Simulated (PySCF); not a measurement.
## NMR shielding calculation of CH6FNSi

- system: CH6FNSi, SMILES CN[SiH2]F
- method: GIAO HF/aug-pcSseg-1 NMR shielding, non-relativistic, gas phase (PySCF 2.14.0)

The geometry comes from this level: GFN2-xTB. Figures and captions count atoms from 1; the log counts them from 0 in places.

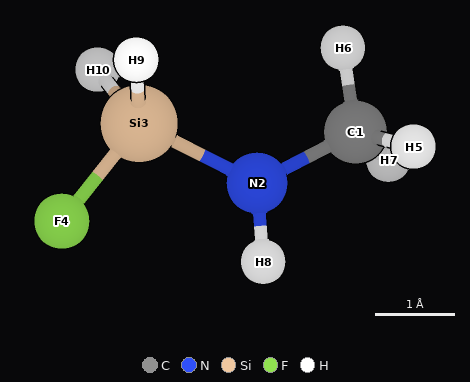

Figure 1. The input geometry (ball-and-stick view, seen at a tilt; atoms are numbered from 1 in the order of the input).

Input:
```
{"job": {"kind": "nmr", "xc": "HF", "basis": "aug-pcSseg-1", "pop": true}, "charge": 0, "multiplicity": 1}
C     -1.426201    -0.151688    -0.011138
N     -0.142283     0.370362    -0.398943
Si     1.375659    -0.084095     0.226894
F      2.395825     0.856281    -0.586934
H     -2.054609     0.622275     0.441326
H     -1.283881    -0.945633     0.717928
H     -1.960510    -0.566109    -0.871273
H     -0.201940     1.111785    -1.078412
H      1.563172     0.249471     1.635037
H      1.743651    -1.457995    -0.097013
```

The first line tells a small driver script what to run in PySCF; the rest is the geometry in Å.

Machine: 1 CPU thread, shared host.

Run as:
```bash
OMP_NUM_THREADS=1 python <driver script> task.json out
```

What the program printed:
```
final grid: 77968 points
cycle   1  E = -484.1601788963  dE =  2.958e-01  |g| = 5.265e-01  |ddm| = 3.353e+00
cycle   2  E = -484.2131393115  dE = -5.296e-02  |g| = 2.981e-01  |ddm| = 8.038e-01
cycle   3  E = -484.2260953524  dE = -1.296e-02  |g| = 5.144e-02  |ddm| = 2.319e-01
cycle   4  E = -484.2268499926  dE = -7.546e-04  |g| = 9.475e-03  |ddm| = 1.158e-01
cycle   5  E = -484.2268778489  dE = -2.786e-05  |g| = 2.653e-03  |ddm| = 2.397e-02
cycle   6  E = -484.2268799523  dE = -2.103e-06  |g| = 7.138e-04  |ddm| = 5.832e-03
cycle   7  E = -484.2268801830  dE = -2.307e-07  |g| = 2.487e-04  |ddm| = 1.360e-03
cycle   8  E = -484.2268802096  dE = -2.665e-08  |g| = 6.532e-05  |ddm| = 4.429e-04
cycle   9  E = -484.2268802121  dE = -2.513e-09  |g| = 2.050e-05  |ddm| = 1.471e-04
cycle  10  E = -484.2268802124  dE = -2.249e-10  |g| = 4.194e-06  |ddm| = 5.409e-05
converged SCF energy = -484.2268802124

GIAO shielding tensors (ppm)
atom      isotropic    diamagn.    paramagn.     s11        s22        s33       span
  0 C      167.521     251.632     -84.111    146.346    165.196    191.022     44.676
  1 N      263.897     327.524     -63.627    220.220    268.048    303.423     83.203
  2 Si     418.345     871.494    -453.149    387.709    427.492    439.835     52.126
  3 F      399.492     483.532     -84.039    365.483    404.782    428.212     62.728
  4 H       29.311      25.655       3.656     23.948     27.489     36.495     12.546
  5 H       29.787      27.758       2.029     25.444     28.019     35.899     10.455
  6 H       29.312      25.716       3.596     23.959     27.496     36.479     12.520
  7 H       31.703      41.620      -9.917     22.184     30.447     42.476     20.292
  8 H       27.394      29.391      -1.997     24.193     25.315     32.673      8.481
  9 H       27.409      29.351      -1.942     24.202     25.332     32.693      8.491
```

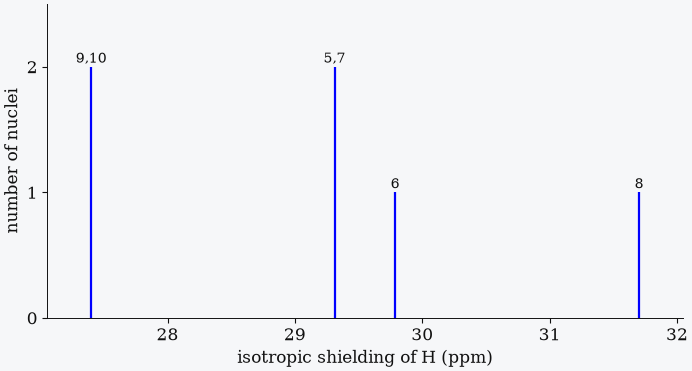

Figure 2. Isotropic shieldings of the hydrogen nuclei in this fixed geometry, labelled by atom number; shielding grows to the right, so chemical shift grows to the left. The least shielded is H9 (27.4 ppm), the most shielded H8 (31.7 ppm).

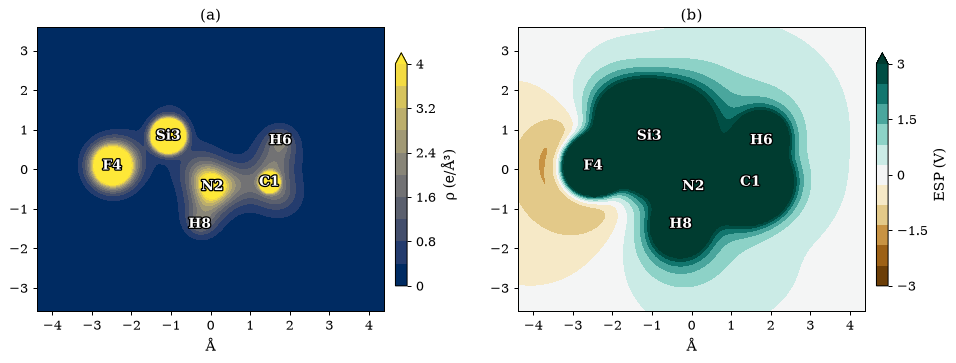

Figure 3. (a) electron density; (b) molecular electrostatic potential on the plane of atoms Si3, N2 and H8. Atoms in the plane: C, N, Si, F and H. Si–F (1.61 Å): ρ is about 1.1 e/Å³ halfway. Si–N (1.70 Å): ρ at the midpoint is about 1.2 e/Å³. N–H (1.01 Å): ρ at the midpoint is about 2.8 e/Å³, with its minimum of 2.3 e/Å³ about 0.8 Å from N. C–H (1.09 Å): ρ at the midpoint is about 2 e/Å³.

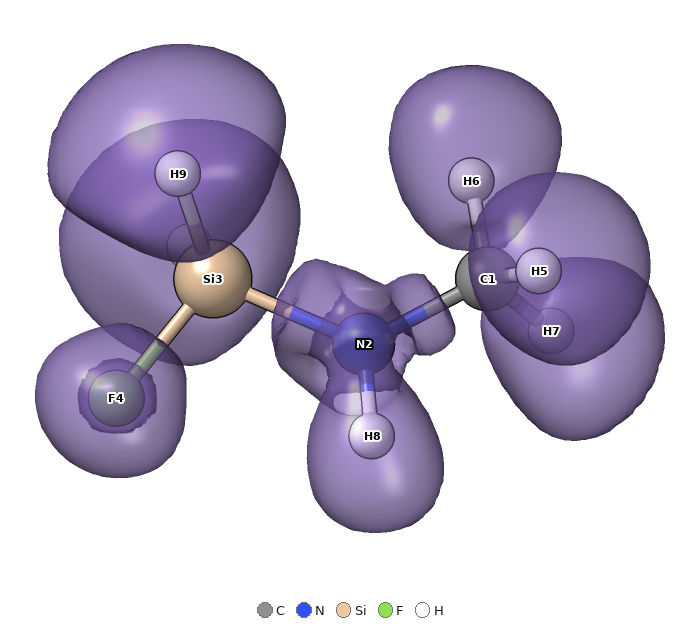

Figure 4. Isosurface of the electron localisation function at 0.75 (purple), seen at a tilt. Core shells and regions of very low density are left out. Along the contacts the grid gives the following. C–N (1.44 Å): the ELF peaks at about 0.95 between the atoms (a covalent bond). Si–F (1.61 Å): the ELF peaks at about 0.85 between the atoms.

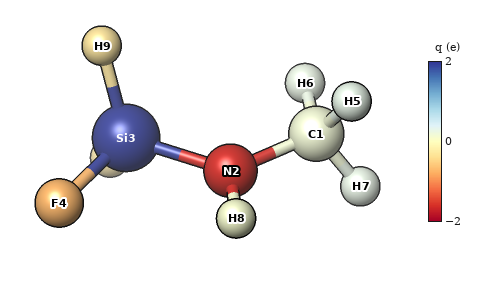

Figure 5. Mulliken charges, as the colour of each atom (ball-and-stick view, seen at a tilt; atoms are numbered from 1 in the order of the input). By element: C +0.15, N −1.62, Si +1.94, F −0.73 and H −0.34 to +0.28 e.

Summary:

```json
{"quantity": "outcome", "value": "converged"}
{"quantity": "total energy", "value": "−484.226880 hartree"}
{"quantity": "HOMO", "value": "−10.26 eV"}
{"quantity": "LUMO", "value": "0.79 eV"}
{"quantity": "dipole moment", "value": "2.22 D"}
{"quantity": "isotropic shielding, C", "value": "167.5 ppm"}
{"quantity": "isotropic shielding, N", "value": "263.9 ppm"}
{"quantity": "isotropic shielding, Si", "value": "418.3 ppm"}
{"quantity": "isotropic shielding, F", "value": "399.5 ppm"}
{"quantity": "isotropic shielding, H", "value": "27.4 to 31.7 ppm"}
{"quantity": "wall time", "value": "6.3 s"}
{"quantity": "peak memory", "value": "0.66 GiB"}
```

Remarks:

Settings chosen away from the usual ones: HF/aug-pcSseg-1.

Hardware: one thread of Arm Neoverse V2. The machine was shared with other jobs.
